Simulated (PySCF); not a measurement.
## Electronic structure of C5H11BOSi in real space

The calculation's input:

```
{"job": {"kind": "nmr", "xc": "PBE0", "basis": "pcSseg-1"}, "charge": 0, "multiplicity": 1}
C     -1.510861     2.112479    -0.606928
C     -0.658195     1.107966    -0.453267
O      0.638357     1.370535    -0.061641
B      1.459221     0.327542     0.148069
C      2.944795     0.607827     0.625029
C      0.845804    -1.137676    -0.083909
Si    -0.919440    -0.766457    -0.688253
C     -2.321229    -1.441215     0.399912
H     -1.228736     3.138926    -0.435758
H     -2.523561     1.922142    -0.911660
H      3.022217     0.471525     1.702657
H      3.659274    -0.074933     0.172340
H      3.259074     1.624867     0.407106
H      1.433254    -1.704957    -0.803517
H      0.867135    -1.724544     0.833973
H     -1.136811    -1.077268    -2.111402
H     -2.146453    -1.246262     1.454387
H     -3.269838    -0.986825     0.132196
H     -2.423812    -2.514422     0.273204
```

Run with:

```sh
OMP_NUM_THREADS=1 python probes_run.py task.json out
```

Geometry: GFN2-xTB.

Theory: PySCF 2.14.0, PBE0/pcSseg-1, SCF density, gas phase, non-relativistic.

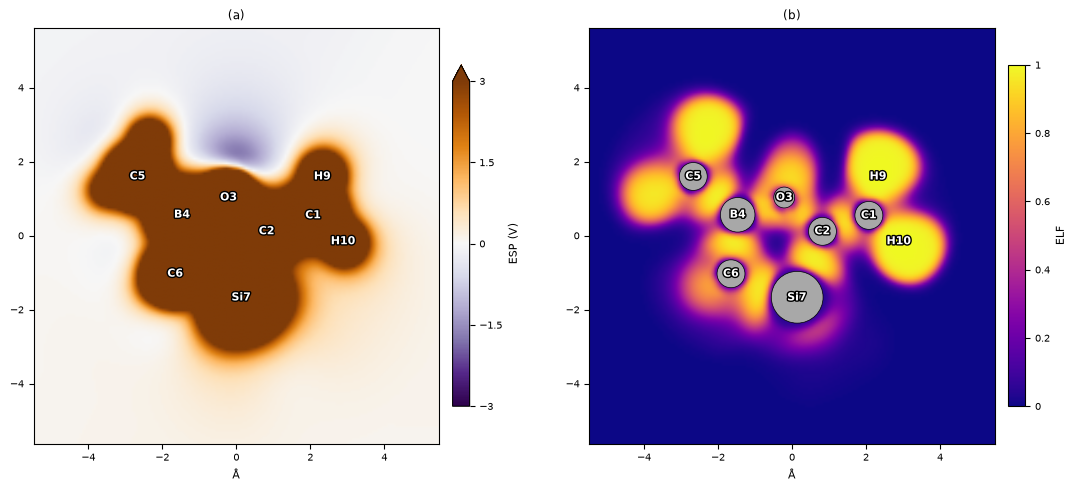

Figure 1. (a) electrostatic potential; (b) ELF on the plane of atoms C2, C1 and H10. Grey discs cover the atomic cores in the ELF map.

> What do the fields say about this system?

Atoms in the plane: C, O, B, Si and H. C–C (1.33 Å): the ELF peaks at about 0.95 between the atoms: a short, multiple covalent bond. B–O (1.34 Å): the ELF peaks at about 0.90 between the atoms: a short, strongly polar bond. C–O (1.38 Å): the ELF peaks at about 0.90 between the atoms (a shared but strongly polarised pair). C–B (1.59 Å): the ELF peaks at about 1 between the atoms (a covalent bond). C–Si (1.91 Å): the ELF peaks at about 1 between the atoms, as expected for a shared electron pair. The ELF also peaks beside O3, away from the bonds: lone-pair regions. In this plane, outside the dense part of the molecule, the potential is most negative (−1.7 V) near O3.

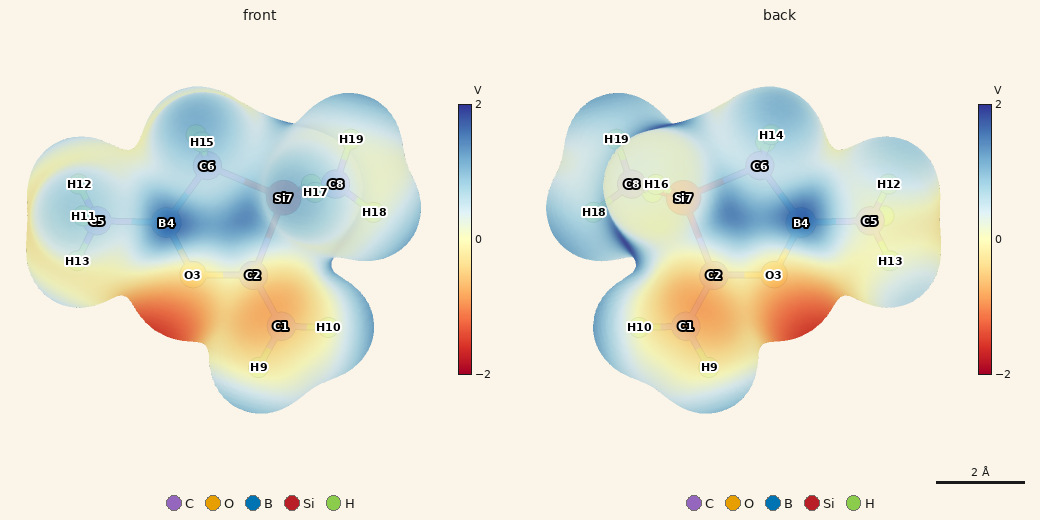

Figure 2. The molecular electrostatic potential painted on the density surface at 0.004 e/bohr³, seen from the front and from behind; the colour scale runs from red (negative) to blue (positive).

> Which sites attract a positive test charge, and which a negative one?

A positive charge is drawn to the negative regions and a negative charge to the positive ones. The most negative region (about −1.5 V, or −35 kcal/mol for a unit charge) lies over O3, the most positive (about +1.7 V, or +39 kcal/mol for a unit charge) over B4 and Si7. O3 is a likely acceptor of a hydrogen bond.

Cost: the PBE0/pcSseg-1 NMR shielding run behind this (19 atoms in its input) took 79 s of wall time on one thread of Arm Neoverse N1, with a peak memory of 0.88 GiB. The host was shared, so the time is rough.
